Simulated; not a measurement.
**BaMn2Sb2: density, localisation and related maps**

The calculation's input:

```
crystal:
  lattice:
    - [-2.1985, 2.1985, 7.165]
    - [2.1985, -2.1985, 7.165]
    - [2.1985, 2.1985, -7.165]
  atoms:
    - { symbol: Ba, position: [0.0, 0.0, 0.0] }
    - { symbol: Mn, position: [0.75, 0.25, 0.5], spin: 4.0 }
    - { symbol: Mn, position: [0.25, 0.75, 0.5], spin: -4.0 }
    - { symbol: Sb, position: [0.3642, 0.3642, 0.0] }
    - { symbol: Sb, position: [0.6358, 0.6358, 0.0] }
magnetization:
  spin_polarized: true
scf:
  occupations: { method: fermi_dirac, width: 0.05 }
output:
  forces: true
  stress: true
  populations: true
  eigenstates:
    nscf_kmesh: { grid: [8, 8, 8] }
    top_band: c45
    exchange_couplings: { magnetic: [{ species: Mn }] }
  write_density: true
  write_potential: true
  elf: true
  volumetric_format: npy
hamiltonian:
  xc: pbesol
kpoints:
  mp_grid: { grid: [8, 8, 8] }
```

Run with:

```sh
dft run input.yaml --threads 4 --pin off --max-ram 10240MiB --backend cpu --events-out ev --progress --plain --runs-dir out
```

Below, planes, directions and counts refer to the cell of the magnetic structure (a = 4.40 Å, b = 4.40 Å, c = 14.33 Å, α = 90.00°, β = 90.00°, γ = 90.00°).

Space group I4/mmm; not relaxed (largest force 0.4 eV/Å); computed pressure about −4 GPa in this cell; spin-polarised.

Theory: DFT PBEsol, scalar-relativistic, plane waves, PAW.

The density is the valence pseudo-density of a PAW calculation; it isn't the true density close to the nuclei.

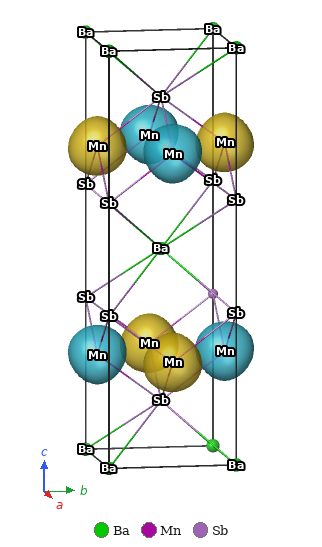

Figure 1. Isosurfaces of the spin density (up minus down) at +0.15 (yellow) and −0.15 e/Å³ (cyan), seen slightly off an axis. Sticks mark near contacts.

Q: Which atoms carry the moments, and with what signs?

A: The spin density sits on Mn: +3.8 μB (×2) and −3.8 μB (×2) in one cell of 10 atoms: antiferromagnetic in this solution, which needn't be the ground state, with every nearest magnetic neighbour opposed. The cell of the calculation (5 atoms) carries 0.0 μB of net spin moment.

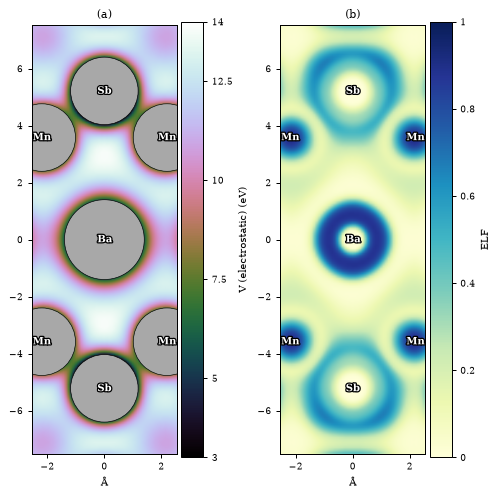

Figure 2. (a) electrostatic potential energy of an electron; (b) ELF on the (010) plane of the cell of the magnetic structure. Grey discs cover the atomic cores in the potential map.

Q: What does the map show?

A: The plane passes through Ba, Mn and Sb nuclei.
Mn–Sb (2.74 Å): the ELF reaches about 0.55 near the midpoint.
The features right at Ba and Mn lie inside the PAW spheres, where the map follows smoothed inner orbitals and isn't to be read closely.
Outside the cores the potential energy rises away from the atoms and is highest about 2.2 Å from the nearest atoms; its zero is arbitrary.

Cost: the PBEsol single point behind this (5 atoms in its input) took 12 min of wall time on 4 threads of Arm Neoverse V1, with a peak memory of 2.6 GiB. The host was shared, so the time is rough. The program was a development build.
